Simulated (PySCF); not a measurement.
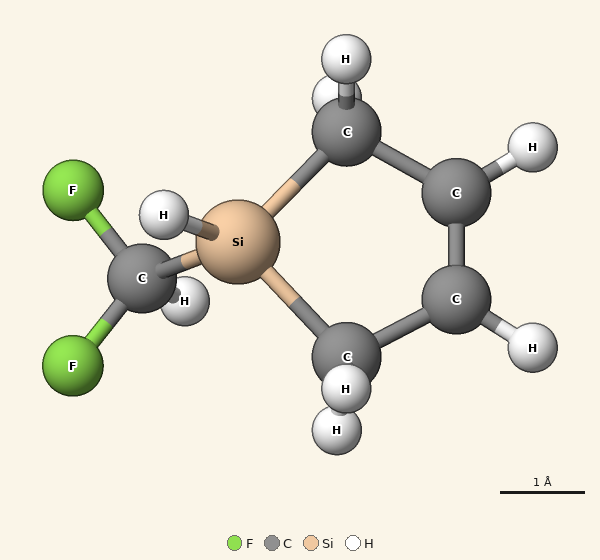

*The structure as given in the input (ball-and-stick view, seen at a tilt).*

## NMR shielding calculation, with input and output: C$_{5}$H$_{8}$F$_{2}$Si

The run: NMR shielding calculation of C$_{5}$H$_{8}$F$_{2}$Si. Method and program: GIAO PBE0/pcSseg-1 NMR shielding, non-relativistic, gas phase (PySCF 2.14.0).

The geometry comes from this level: GFN2-xTB. Figures and captions count atoms from 1; the log counts them from 0 in places.

## The program's output
```
coarse grid: 14192 points
cycle   1  E = -683.7500496200  dE =  9.749e-01  |g| = 7.233e-01  |ddm| = 3.587e+00
cycle   2  E = -683.6707787951  dE =  7.927e-02  |g| = 1.011e+00  |ddm| = 1.034e+00
cycle   3  E = -683.8487998209  dE = -1.780e-01  |g| = 6.034e-02  |ddm| = 6.076e-01
cycle   4  E = -683.8493400519  dE = -5.402e-04  |g| = 3.049e-02  |ddm| = 6.139e-02
cycle   5  E = -683.8495484069  dE = -2.084e-04  |g| = 6.466e-03  |ddm| = 2.923e-02
cycle   6  E = -683.8495582051  dE = -9.798e-06  |g| = 1.610e-03  |ddm| = 7.964e-03
final grid: 134152 points
cycle   7  E = -683.9109475180  dE = -3.898e-05  |g| = 8.743e-03  |ddm| = 2.625e-02
cycle   8  E = -683.9109366955  dE =  1.082e-05  |g| = 1.151e-02  |ddm| = 1.555e-02
cycle   9  E = -683.9109653484  dE = -2.865e-05  |g| = 7.333e-04  |ddm| = 8.651e-03
cycle  10  E = -683.9109654282  dE = -7.986e-08  |g| = 2.873e-04  |ddm| = 6.759e-04
cycle  11  E = -683.9109654414  dE = -1.323e-08  |g| = 5.990e-05  |ddm| = 2.208e-04
cycle  12  E = -683.9109654422  dE = -7.806e-10  |g| = 1.990e-05  |ddm| = 7.341e-05
```

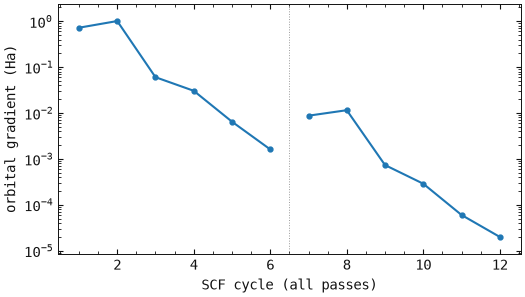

*Convergence of the self-consistent field: orbital gradient against the SCF cycle. The dotted line marks the change from a coarse to the final integration grid.*

The first 6 cycles use a coarse grid, the final grid takes over at cycle 7, and the field converges after 12 cycles in all.

```
converged SCF energy = -683.9109654422

GIAO shielding tensors (ppm)
atom      isotropic    diamagn.    paramagn.     s11        s22        s33       span
  0 F      324.295     471.468    -147.173    192.100    323.714    457.073    264.973
  1 C       58.151     249.392    -191.241     36.985     65.837     71.631     34.646
  2 F      324.327     471.506    -147.179    192.125    323.744    457.111    264.985
  3 Si     358.512     879.639    -521.128    320.726    369.608    385.201     64.475
  4 C      169.464     253.974     -84.510    156.218    159.418    192.757     36.538
  5 C       48.474     255.546    -207.072    -60.936     65.598    140.761    201.696
  6 C       48.469     255.558    -207.090    -60.954     65.600    140.761    201.716
  7 C      169.455     254.009     -84.554    156.183    159.434    192.747     36.564
  8 H       25.296      29.690      -4.395     24.040     24.955     26.892      2.851
  9 H       27.073      28.260      -1.187     24.133     24.908     32.177      8.044
 10 H       29.875      30.066      -0.191     25.223     27.461     36.940     11.718
 11 H       29.921      31.262      -1.340     25.349     28.031     36.385     11.036
 12 H       25.574      30.530      -4.955     23.155     26.207     27.361      4.206
 13 H       25.574      30.519      -4.945     23.156     26.204     27.363      4.207
 14 H       29.873      30.039      -0.166     25.220     27.463     36.935     11.715
 15 H       29.920      31.232      -1.313     25.346     28.030     36.383     11.038
```

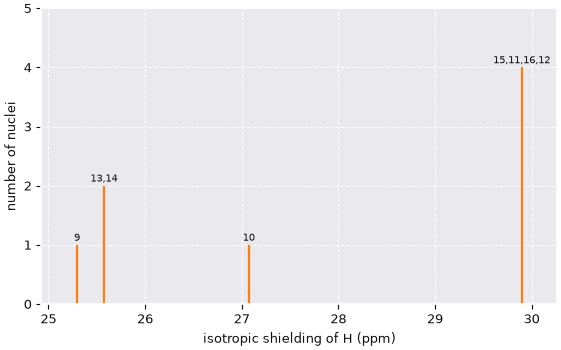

*Isotropic shieldings of the hydrogen nuclei in this fixed geometry, labelled by atom number; shielding grows to the right, so chemical shift grows to the left.*

The least shielded is H9 (25.3 ppm), the most shielded H12 (29.9 ppm).

This output came from the following input.

## Input
```
{"job": {"kind": "nmr", "xc": "PBE0", "basis": "pcSseg-1", "pop": false}, "charge": 0, "multiplicity": 1}
F      3.006479    -0.667921     0.832066
C      2.247829    -0.068723    -0.129803
F      2.966643     1.010773    -0.551329
Si     0.545376     0.500645     0.609964
C     -0.610466     1.151189    -0.758682
C     -1.744177     0.164630    -0.764115
C     -1.719172    -0.852990     0.078354
C     -0.556834    -0.999265     1.019757
H      2.202910    -0.768096    -0.977363
H      0.845652     1.417350     1.709039
H     -0.994063     2.150723    -0.551892
H     -0.151012     1.202701    -1.747505
H     -2.553284     0.320767    -1.462323
H     -2.506492    -1.591168     0.120523
H     -0.914987    -0.995724     2.049653
H     -0.072001    -1.965948     0.871294
```

The first line tells a small driver script what to run in PySCF; the rest is the geometry in Å.

Launched with:
```bash
OMP_NUM_THREADS=1 python <driver script> task.json out
```

## Summary

```json
{"quantity": "outcome", "value": "converged"}
{"quantity": "total energy", "value": "−683.910965 hartree"}
{"quantity": "HOMO", "value": "−7.35 eV"}
{"quantity": "LUMO", "value": "0.45 eV"}
{"quantity": "dipole moment", "value": "2.39 D"}
{"quantity": "isotropic shielding, F", "value": "324.3 ppm"}
{"quantity": "isotropic shielding, C", "value": "48.5 to 169.5 ppm"}
{"quantity": "isotropic shielding, Si", "value": "358.5 ppm"}
{"quantity": "isotropic shielding, H", "value": "25.3 to 29.9 ppm"}
{"quantity": "hardware", "value": "1 CPU thread, shared host"}
{"quantity": "wall time", "value": "24 s"}
{"quantity": "peak memory", "value": "0.89 GiB"}
```

Settings chosen away from the usual ones: PBE0/pcSseg-1.

Hardware used: one thread of Arm Neoverse V1. The machine was shared with other jobs.
